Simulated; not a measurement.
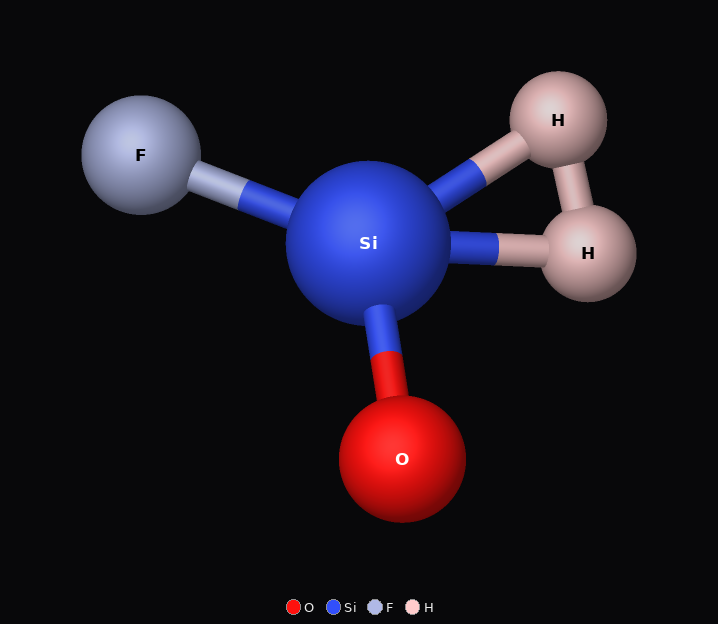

The picture shows the input geometry.

The calculation was set up as follows.

```yaml
crystal:
  periodic: [false, false, false]
  atoms:
    - {symbol: O, position_ang: [-0.761879, -0.805946, -0.071188]}
    - {symbol: Si, position_ang: [0.421133, 0.178655, 0.112488]}
    - {symbol: F, position_ang: [0.338175, 1.649245, -0.322772]}
    - {symbol: H, position_ang: [1.292028, -0.929609, 0.284805]}
    - {symbol: H, position_ang: [1.654111, -0.307910, 0.719063]}
basis:
  gaussian: {orbitals: def2-SVP}
total_charge: 1
hamiltonian: {xc: pbe, dispersion: d4}
relax: {f_tol: 0.03, max_steps: 250}
```

It was started with:

```sh
dft run in.yaml --threads 2 --pin off --events-out ev --progress --plain --max-ram 4352MiB
```

What the program printed (its end):

```
mean field -12649.27940921 eV, -464.8524442990 hartree, gradient 1.4e-5 eV, S^2 0.000000; 1 other end points of the search recorded, 0 dependent functions left out
the calculation of the forces begins
reference -12649.27943327 eV, -464.8524451830 hartree; 16, 16 occupied and 40, 40 virtual orbitals, 603 factors
Total energy: -12649.33297643 eV, -464.8544128580 hartree
Atom 0 at    -0.978379    -0.968439    -0.155610 Å, force    -0.015626    -0.012020    -0.002666 eV/Å
Atom 1 at     0.016775     0.179471    -0.064256 Å, force     0.018778     0.021153     0.001946 eV/Å
Atom 2 at     0.609580     1.638002    -0.146968 Å, force    -0.008069    -0.005116    -0.001425 eV/Å
Atom 3 at     1.446477    -0.883640     0.546567 Å, force    -0.003747    -0.013561     0.001677 eV/Å
Atom 4 at     1.849114    -0.180959     0.542663 Å, force     0.008664     0.009544     0.000469 eV/Å
Dipole moment:     0.755323    -0.033828     0.229580 e Å
```

Run time: the calculation behind this (5 atoms in its input) needed 7 s of wall time on 2 threads of Arm Neoverse V2. The host was shared with other jobs. The program was a development build.
